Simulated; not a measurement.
## Ag wire along [100], 13 atoms a period: bands along the axis

Aim: is the Ag wire along [100], 13 atoms a period a metal or a semiconductor?

Main program and level: unnamed code; DFT PBE, plane waves, PAW; relaxation of a wire's period; PAW set soft_1, in the first sound run; inputs show where later runs differ.

## Step 1: The starting structure

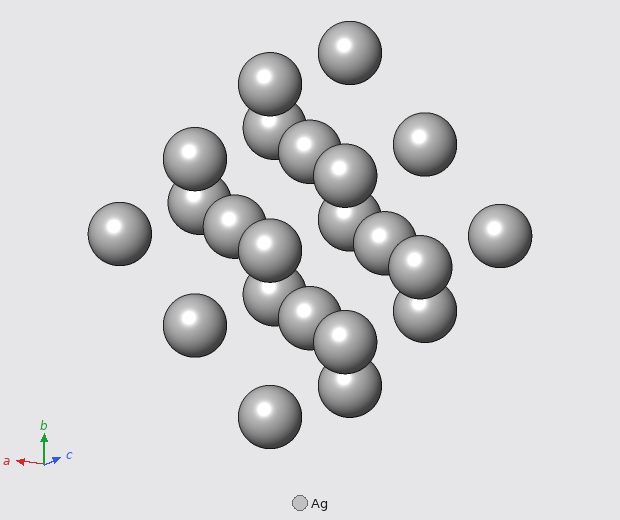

The starting structure, seen at a slant to the c axis (silver light grey). Some periodic images of atoms are drawn too.

The cell holds 13 atoms: 13 Ag. Its edges and angles: a = 15.100 Å, b = 15.100 Å, c = 4.150 Å, α = 90.0°, β = 90.0°, γ = 90.0°. Vacuum lies along a and b. The structure's axis is c.

## Step 2: Relaxation of atoms and period

Band widths follow the bond lengths, so the wire is relaxed first. The atoms and the third cell vector are free; the box across stays fixed as vacuum. A Fermi-Dirac smearing is set since the result may be a metal. The pressure printed is a third of the stress's trace over the whole box, vacuum included; only the stress along the axis is relaxed.

input.yaml

```yaml
crystal:
  lattice:
    - [15.1, 0.0, 0.0]
    - [0.0, 15.1, 0.0]
    - [0.0, 0.0, 4.15]
  atoms:
    - { symbol: Ag, position: [0.225165563, 0.5, 0.0] }
    - { symbol: Ag, position: [0.362582781, 0.362582781, 0.0] }
    - { symbol: Ag, position: [0.362582781, 0.637417219, 0.0] }
    - { symbol: Ag, position: [0.5, 0.225165563, 0.0] }
    - { symbol: Ag, position: [0.5, 0.5, 0.0] }
    - { symbol: Ag, position: [0.5, 0.774834437, 0.0] }
    - { symbol: Ag, position: [0.637417219, 0.362582781, 0.0] }
    - { symbol: Ag, position: [0.637417219, 0.637417219, 0.0] }
    - { symbol: Ag, position: [0.774834437, 0.5, 0.0] }
    - { symbol: Ag, position: [0.362582781, 0.5, 0.5] }
    - { symbol: Ag, position: [0.5, 0.362582781, 0.5] }
    - { symbol: Ag, position: [0.5, 0.637417219, 0.5] }
    - { symbol: Ag, position: [0.637417219, 0.5, 0.5] }
kpoints:
  mp_grid: { grid: [1, 1, 20] }
scf:
  occupations: { method: fermi_dirac, width: 0.05 }
hamiltonian:
  xc: pbe
  pseudopotentials: { kind: paw, paw: { folder: soft_1 } }
relax:
  cell: { fix: [a, b, alpha, beta, gamma] }
  max_steps: 45
  f_tol: 0.03
```

On the command line:

```bash
$ dft run input.yaml --threads 4 --pin off --max-ram 16384MiB --backend cpu --events-out ev --progress --plain --runs-dir out
```

Numbers of over 12 decimals in the logs are rounded to 6 here.

Log:

```text
Engine: dft, x86_64-unknown-linux-gnu
Pseudopotentials: kind: paw
Pseudopotential: Ag, paw, valence charge 19, recommended cutoff 420 eV (normal), soft_1/Ag.paw
Functional definition: PBE
  parameter kappa = 0.804
  parameter beta = 0.066725
  exchange = pbe_x(kappa = kappa, mu = beta*pi^2/3)
  correlation = pbe_c(beta = beta)
Crystal: 13 atoms, lattice volume = 946.242 Å³
Basis set: ecut = 420 eV, 18373 PW (Γ), exchange–correlation on 216×216×60 points (8 copies of the dense FFT grid, shifted against one another)
Bands: 149, of which v1, the nominal top of the filled ones, is band 124 counted from 1 (123 counted from 0)
Symmetry: 16 space group operations
Space group: P4/mmm (ITA 123), of the structure as read, at distance tolerance 9.8e-5 Å
k-points: 11 of 20
Non-local potential: Ag, projectors of the file, l = 0: 3, l = 1: 2, l = 2: 2, l = 3: 1
PAW form: soft (Blöchl's): semilocal exchange-correlation on the pseudo side does not see the compensation charge
PAW one-centre angular grid: Ag, 590 points (default); XC on 64 Gauss nodes
Initial density: superposition of atomic densities (neutral atoms: chi_scale 0, normalization atom)
Initial wavefunctions: pseudopotential atomic-orbital guess
Functional: x = pbe(κ = 0.804, μ = 0.219515), c = pbe(β = 0.066725)
SCF iter   1: F=—  HF=-98672.542341 eV  |F-HF|=—  |Δ(HF+E_count)|=         —  Δρ=2.37e-2  dr2=7.94e0  ethr=3.10e-3  ⟨swp⟩=7.2  Hψ=6515  notcnv=0  defer=54
preconditioner: auto → LDOS  [metal: Δε(μ)=0.052 eV  Ē_g=7.368 eV  σ=0.050 eV  W_gap=0.25  n_scr=178 (ndim 8)  ℏωp=14.4 eV  f_vac=0.652  D(μ)=5.82/eV (n_scr^D=20)  β→1.0]
SCF iter   2: F=—  HF=-98673.309587 eV  |F-HF|=—  |Δ(HF+E_count)|=   7.67e-1  Δρ=3.45e-2  dr2=9.54e0  ethr=3.10e-3  ⟨swp⟩=3.0  Hψ=3486  notcnv=0  defer=172
SCF iter   3: F=—  HF=-98670.457860 eV  |F-HF|=—  |Δ(HF+E_count)|=    2.85e0  Δρ=4.16e-3  dr2=1.80e-1  ethr=3.10e-3  ⟨swp⟩=2.2  Hψ=3113  notcnv=0  defer=170
SCF iter   4: F=—  HF=-98670.462749 eV  |F-HF|=—  |Δ(HF+E_count)|=   4.89e-3  Δρ=1.36e-3  dr2=2.91e-2  ethr=7.30e-5  ⟨swp⟩=2.0  Hψ=2823  notcnv=0  defer=170
SCF iter   5: F=—  HF=-98670.459731 eV  |F-HF|=—  |Δ(HF+E_count)|=   3.02e-3  Δρ=6.79e-4  dr2=4.08e-3  ethr=1.18e-5  ⟨swp⟩=2.0  Hψ=2865  notcnv=0  defer=170
SCF iter   6: F=—  HF=-98670.459033 eV  |F-HF|=—  |Δ(HF+E_count)|=   6.98e-4  Δρ=1.44e-4  dr2=2.83e-4  ethr=1.65e-6  ⟨swp⟩=2.0  Hψ=2830  notcnv=0  defer=170
SCF iter   7: F=—  HF=-98670.459020 eV  |F-HF|=—  |Δ(HF+E_count)|=   1.35e-5  Δρ=5.46e-5  dr2=4.41e-5  ethr=1.15e-7  ⟨swp⟩=2.0  Hψ=2259  notcnv=0  defer=170
SCF iter   8: F=—  HF=-98670.459901 eV  |F-HF|=—  |Δ(HF+E_count)|=   8.81e-4  Δρ=1.93e-5  dr2=3.67e-6  ethr=1.79e-8  ⟨swp⟩=2.0  Hψ=2409  notcnv=0  defer=170
SCF iter   9: F=—  HF=-98670.459902 eV  |F-HF|=—  |Δ(HF+E_count)|=   1.26e-6  Δρ=8.57e-6  dr2=8.50e-7  ethr=1.49e-9  ⟨swp⟩=2.0  Hψ=2264  notcnv=0  defer=170
SCF iter  10: F=-98670.459902 eV  HF=-98670.459902 eV  |F-HF|=1.76e-8  |Δ(HF+E_count)|=   1.77e-7  Δρ=1.82e-6  dr2=4.47e-8  ethr=4.05e-11  ⟨swp⟩=3.0  Hψ=6492  notcnv=0
SCF 1 converged in 10 iterations: F = -98670.459902 eV  dr2 = 4.47e-8
  greatest PAW one-centre occupation: 1.001 electrons in one spin orbital (limit 2), on the Ag atom at site 12 (counted from 0), in its partial waves of l = 0
relax step   1: F+E_penalty+E_count = -98670.45990211 eV  Δ(F+E_penalty+E_count) = +0.000e0 eV  max|allowed force component| = 6.757e-1 eV/Å  Δτ_max = 0.0000 Å  P = -1.147 GPa  Ω = 946.242 Å³  fix = [a, b, alpha, beta, gamma]  reactions: a -0.928, b -0.928 GPa  (10 SCF iters, dr2 threshold 1.00e-7 eV, accepted)
Crystal: 13 atoms, lattice volume = 910.904 Å³
Basis set: ecut = 420 eV, 17789 PW (Γ), exchange–correlation on 216×216×60 points (8 copies of the dense FFT grid, shifted against one another)
Initial density: handed on by an earlier stage of this run
Initial wavefunctions: those handed on with the density
iter 1 solved again at ethr=4.03e-5 eV; its pass at ethr=3.10e-3 eV (dr2=9.95e-2 eV) is discarded
SCF iter   1: F=—  HF=-98670.926685 eV  |F-HF|=—  |Δ(HF+E_count)|=         —  Δρ=3.15e-3  dr2=1.03e-1  ethr=4.03e-5  ⟨swp⟩=3.9  Hψ=7845  notcnv=0
preconditioner: auto → LDOS  [metal: Δε(μ)=0.066 eV  Ē_g=7.716 eV  σ=0.050 eV  W_gap=0.29  n_scr=178 (ndim 8)  ℏωp=14.7 eV  f_vac=0.661  D(μ)=5.50/eV (n_scr^D=20)  β→1.0]
SCF iter   2: F=—  HF=-98670.937743 eV  |F-HF|=—  |Δ(HF+E_count)|=   1.11e-2  Δρ=4.22e-3  dr2=1.34e-1  ethr=4.03e-5  ⟨swp⟩=2.4  Hψ=3273  notcnv=0
SCF iter   3: F=—  HF=-98670.899838 eV  |F-HF|=—  |Δ(HF+E_count)|=   3.79e-2  Δρ=4.03e-4  dr2=2.12e-3  ethr=4.03e-5  ⟨swp⟩=2.2  Hψ=2773  notcnv=0  defer=128
SCF iter   4: F=—  HF=-98670.900124 eV  |F-HF|=—  |Δ(HF+E_count)|=   2.86e-4  Δρ=1.64e-4  dr2=2.82e-4  ethr=8.60e-7  ⟨swp⟩=2.0  Hψ=2817  notcnv=0  defer=147
SCF iter   5: F=—  HF=-98670.900683 eV  |F-HF|=—  |Δ(HF+E_count)|=   5.59e-4  Δρ=5.85e-5  dr2=3.36e-5  ethr=1.14e-7  ⟨swp⟩=2.6  Hψ=2291  notcnv=0  defer=147
SCF iter   6: F=—  HF=-98670.900689 eV  |F-HF|=—  |Δ(HF+E_count)|=   6.08e-6  Δρ=2.19e-5  dr2=4.75e-6  ethr=1.36e-8  ⟨swp⟩=2.0  Hψ=2391  notcnv=0  defer=147
SCF iter   7: F=-98670.900690 eV  HF=-98670.900690 eV  |F-HF|=1.93e-7  |Δ(HF+E_count)|=   7.42e-7  Δρ=5.26e-6  dr2=2.15e-7  ethr=5.26e-10  ⟨swp⟩=5.0  Hψ=5936  notcnv=0
SCF 2 converged in 7 iterations: F = -98670.900690 eV  dr2 = 2.15e-7
relax step   2: F+E_penalty+E_count = -98670.90068983 eV  Δ(F+E_penalty+E_count) = -4.408e-1 eV  max|allowed force component| = 2.182e-1 eV/Å  Δτ_max = 0.1388 Å  P = +0.096 GPa  Ω = 910.904 Å³  energy of the carried Pulay correction = +4.289e-3 eV  fix = [a, b, alpha, beta, gamma]  reactions: a +0.301, b +0.301 GPa  (7 SCF iters, dr2 threshold 1.30e-6 eV, accepted)
Crystal: 13 atoms, lattice volume = 889.048 Å³
Basis set: ecut = 420 eV, 17349 PW (Γ), exchange–correlation on 216×216×60 points (8 copies of the dense FFT grid, shifted against one another)
iter 1 solved again at ethr=1.07e-5 eV; its pass at ethr=3.10e-3 eV (dr2=2.64e-2 eV) is discarded
SCF iter   1: F=—  HF=-98670.990687 eV  |F-HF|=—  |Δ(HF+E_count)|=         —  Δρ=1.68e-3  dr2=2.67e-2  ethr=1.07e-5  ⟨swp⟩=3.0  Hψ=7733  notcnv=0
preconditioner: auto → LDOS  [metal: Δε(μ)=0.028 eV  Ē_g=7.789 eV  σ=0.050 eV  W_gap=0.14  n_scr=178 (ndim 8)  ℏωp=14.9 eV  f_vac=0.655  D(μ)=5.94/eV (n_scr^D=20)  β→1.0]
SCF iter   2: F=—  HF=-98670.992534 eV  |F-HF|=—  |Δ(HF+E_count)|=   1.85e-3  Δρ=1.59e-3  dr2=3.83e-2  ethr=1.07e-5  ⟨swp⟩=2.0  Hψ=3135  notcnv=0
SCF iter   3: F=—  HF=-98670.983477 eV  |F-HF|=—  |Δ(HF+E_count)|=   9.06e-3  Δρ=3.09e-4  dr2=1.15e-3  ethr=1.07e-5  ⟨swp⟩=2.0  Hψ=2705  notcnv=0
[...]
relax step   6: F+E_penalty+E_count = -98671.52265662 eV  Δ(F+E_penalty+E_count) = -1.974e-1 eV  max|allowed force component| = 1.671e-1 eV/Å  Δτ_max = 0.1413 Å  P = +0.161 GPa  Ω = 753.117 Å³  energy of the carried Pulay correction = +2.743e-2 eV  fix = [a, b, alpha, beta, gamma]  reactions: a +0.359, b +0.359 GPa  (7 SCF iters, dr2 threshold 1.30e-6 eV, accepted)
relax step   7: F+E_penalty+E_count = -98671.68164195 eV  Δ(F+E_penalty+E_count) = -1.590e-1 eV  max|allowed force component| = 1.297e-1 eV/Å  Δτ_max = 0.1695 Å  P = +0.295 GPa  Ω = 706.388 Å³  energy of the carried Pulay correction = +3.591e-2 eV  fix = [a, b, alpha, beta, gamma]  reactions: a +0.508, b +0.508 GPa  (7 SCF iters, dr2 threshold 1.30e-6 eV, accepted)
relax step   8: F+E_penalty+E_count = -98671.80367919 eV  Δ(F+E_penalty+E_count) = -1.220e-1 eV  max|allowed force component| = 5.297e-2 eV/Å  Δτ_max = 0.1911 Å  P = +0.489 GPa  Ω = 659.697 Å³  energy of the carried Pulay correction = +4.537e-2 eV  fix = [a, b, alpha, beta, gamma]  reactions: a +0.323, b +0.323 GPa  (8 SCF iters, dr2 threshold 1.05e-6 eV, accepted)
relax step   9: F+E_penalty+E_count = -98671.83110049 eV  Δ(F+E_penalty+E_count) = -2.742e-2 eV  max|allowed force component| = 4.533e-3 eV/Å  Δτ_max = 0.0210 Å  P = +0.063 GPa  Ω = 673.689 Å³  energy of the carried Pulay correction = +4.242e-2 eV  fix = [a, b, alpha, beta, gamma]  reactions: a +0.107, b +0.107 GPa  (6 SCF iters, dr2 threshold 1.30e-6 eV, accepted)
relax step  10: F+E_penalty+E_count = -98671.81296414 eV  Δ(F+E_penalty+E_count) = +1.814e-2 eV  max|allowed force component| = 6.134e-3 eV/Å  Δτ_max = 0.0000 Å  P = +0.051 GPa  Ω = 673.689 Å³  fix = [a, b, alpha, beta, gamma]  reactions: a +0.102, b +0.102 GPa  stress off target by 5.19e-2 GPa on what of the cell is left free  SCF on the basis re-selected at this cell (its energy is not comparable with the rows above)  (8 SCF iters)
relax step  11: F+E_penalty+E_count = -98671.81367221 eV  Δ(F+E_penalty+E_count) = -7.081e-4 eV  max|allowed force component| = 1.127e-3 eV/Å  Δτ_max = 0.0065 Å  P = +0.056 GPa  Ω = 671.912 Å³  energy of the carried Pulay correction = +3.294e-4 eV  fix = [a, b, alpha, beta, gamma]  reactions: a +0.080, b +0.080 GPa  (7 SCF iters, dr2 threshold 6.74e-9 eV, accepted)
iter 1 solved again at ethr=1.52e-7 eV; its pass at ethr=3.10e-3 eV (dr2=3.75e-4 eV) is discarded
SCF iter   1: F=—  HF=-98671.813277 eV  |F-HF|=—  |Δ(HF+E_count)|=         —  Δρ=4.49e-6  dr2=2.97e-8  ethr=1.52e-7  ⟨swp⟩=4.9  Hψ=11697  notcnv=0
eigensolver tolerance schedule: the retry pair's looser diagonalisation over-reported the residual by 12606.84 of it (diagonalisation noise at 1.61 of the residual, at the tolerance the schedule requests for it); recorded, not acted on — ethr = c·dr2/N_el stays at c = 1.0e-1
preconditioner: auto → LDOS  [metal: Δε(μ)=0.087 eV  Ē_g=8.153 eV  σ=0.050 eV  W_gap=0.41  n_scr=122 (ndim 8)  ℏωp=17.1 eV  f_vac=0.576  D(μ)=5.43/eV (n_scr^D=24)  β→1.0]
SCF iter   2: F=—  HF=-98671.813381 eV  |F-HF|=—  |Δ(HF+E_count)|=   1.04e-4  Δρ=3.79e-6  dr2=7.55e-8  ethr=1.20e-11  ⟨swp⟩=4.0  Hψ=4828  notcnv=0
SCF iter   3: F=—  HF=-98671.813381 eV  |F-HF|=—  |Δ(HF+E_count)|=   1.65e-8  Δρ=1.09e-6  dr2=7.96e-9  ethr=1.20e-11  ⟨swp⟩=2.0  Hψ=3006  notcnv=0
SCF iter   4: F=—  HF=-98671.813381 eV  |F-HF|=—  |Δ(HF+E_count)|=  3.20e-10  Δρ=1.74e-7  dr2=3.05e-10  ethr=3.22e-12  ⟨swp⟩=2.0  Hψ=2425  notcnv=0
SCF iter   5: F=—  HF=-98671.813381 eV  |F-HF|=—  |Δ(HF+E_count)|=  2.62e-10  Δρ=2.08e-7  dr2=2.55e-10  ethr=1.00e-12  ⟨swp⟩=5.0  Hψ=5869  notcnv=0
SCF iter   6: F=-98671.813381 eV  HF=-98671.813381 eV  |F-HF|=0.00e0  |Δ(HF+E_count)|=  1.16e-10  Δρ=2.36e-8  dr2=7.83e-12  ethr=1.00e-12  ⟨swp⟩=3.1  Hψ=5468  notcnv=0
SCF 12 converged in 6 iterations: F = -98671.813381 eV  dr2 = 7.83e-12
relax step  12: F+E_penalty+E_count = -98671.81338128 eV  Δ(F+E_penalty+E_count) = +2.909e-4 eV  max|allowed force component| = 1.141e-3 eV/Å  Δτ_max = 0.0000 Å  P = +0.057 GPa  Ω = 671.912 Å³  fix = [a, b, alpha, beta, gamma]  reactions: a +0.080, b +0.080 GPa  stress off target by 8.94e-3 GPa on what of the cell is left free  SCF on the basis re-selected at this cell (its energy is not comparable with the rows above)  (6 SCF iters)
basis re-selected at this cell: Δ(F+E_penalty+E_count) = +2.909e-4 eV, ΔP = +0.000 GPa vs the last step (what re-selecting the basis moved, of the pressure what is left beyond the Pulay correction that the steps carried, after the strain that the cell walked since its last selection, with what the two solves' SCF thresholds leave and, on support functions, any second-order correction that the steps lacked; it is no m [...]
SCF converged after 6 iterations
Free energy (F): -98671.813381 eV
Harris-Foulkes:  -98671.813381 eV  (|F-HF|=0.00e0)
Internal energy: -98671.770666 eV  (E = F + TS)
E sigma→0 (E₀):  -98671.792024 eV
Entropy (-TS):   -0.042715 eV (-3.286 meV/atom)
Fermi energy:    3.033090 eV
--- Per-component energies (eV) ---
  E_band       = -6511.749244
  E_kinetic    = 6083.537065
  E_local      = -167088.851947  (includes V_loc(G=0)·N_el)
  E_nonlocal   = 418.947872
  E_hartree    = 81600.617033
  E_xc         = -2056.661395
  E_vxc        = -2601.132708  (∫ρ·V_xc dr)
  E_paw        = -51433.446088  (= ΣΔE_a)
  E_vpaw       = -6525.489235  (= ΣTr[D̂ρ^β])
  E_aug_tail   = 0.004865  (compensation charges beyond the density's cutoff)
  E_ewald      = 33804.081928
  E_smearing   = -0.042715  (= −TS)
  E_closure    = -0.000000  (closes the sum)
  Σ components = -98671.813381   (vs F -98671.813381, Δ=0.00e0)
--- Forces (eV/Å), atoms counted from 1 ---
  atom   1  Ag     0.00031771     0.00000000     0.00000000
  atom   2  Ag     0.00021570     0.00021570     0.00000000
  atom   3  Ag     0.00021570    -0.00021570     0.00000000
  atom   4  Ag    -0.00000000     0.00031771     0.00000000
  atom   5  Ag     0.00000000     0.00000000     0.00000000
  atom   6  Ag    -0.00000000    -0.00031771     0.00000000
  atom   7  Ag    -0.00021570     0.00021570     0.00000000
  atom   8  Ag    -0.00021570    -0.00021570     0.00000000
  atom   9  Ag    -0.00031771    -0.00000000     0.00000000
  atom  10  Ag     0.00114055     0.00000000     0.00000000
  atom  11  Ag     0.00000000     0.00114055     0.00000000
  atom  12  Ag     0.00000000    -0.00114055     0.00000000
  atom  13  Ag    -0.00114055     0.00000000     0.00000000
  max |Σ_I F_I| component: 2.17e-19 eV/Å
--- Stress (GPa, compression-positive) ---
        0.080317       0.000000       0.000000
        0.000000       0.080317       0.000000
        0.000000       0.000000       0.008935
  P = ⅓ Tr σ = 0.0565 GPa (0.565 kbar)
--- Relaxed structure (10 steps of the walk, 10 accepted, 2 SCFs on fresh bases) ---
  F+E_penalty+E_count = -98671.81338128 eV   max|allowed force component| = 1.141e-3 eV/Å   (the final SCF, on the basis selected at the relaxed cell)
  cell:  # Å, volume = 671.9121 Å³
    - [15.1, 0.0, 0.0]
    - [0.0, 15.1, 0.0]
    - [0.0, 0.0, 2.946854]
  atoms:
    - { symbol: Ag, position: [0.188594, 0.5, 0.0] }
    - { symbol: Ag, position: [0.338844, 0.338844, 0.0] }
    - { symbol: Ag, position: [0.338844, 0.661156, 0.0] }
    - { symbol: Ag, position: [0.5, 0.188594, 0.0] }
    - { symbol: Ag, position: [0.5, 0.5, 0.0] }
    - { symbol: Ag, position: [0.5, 0.811406, 0.0] }
    - { symbol: Ag, position: [0.661156, 0.338844, 0.0] }
    - { symbol: Ag, position: [0.661156, 0.661156, 0.0] }
    - { symbol: Ag, position: [0.811406, 0.5, 0.0] }
    - { symbol: Ag, position: [0.342174, 0.5, 0.5] }
    - { symbol: Ag, position: [0.5, 0.342174, 0.5] }
    - { symbol: Ag, position: [0.5, 0.657826, 0.5] }
    - { symbol: Ag, position: [0.657826, 0.5, 0.5] }
```

Run time: 2.5 min. Hardware: 4 threads of AMD EPYC 9R14 (Zen 4), shared host; peak memory 3.2 GiB.

(Continued in part 2 of 2.)

[Logs are printed without paths, hosts, clocks, repeated set-up lines and the standing remarks that a program may print on its own settings, such as how far it seeks lower states.]

[Hosts, paths, dates, database ids (printed as entryN), source tags and the programs' standing remarks are cut or masked in the printed files.]
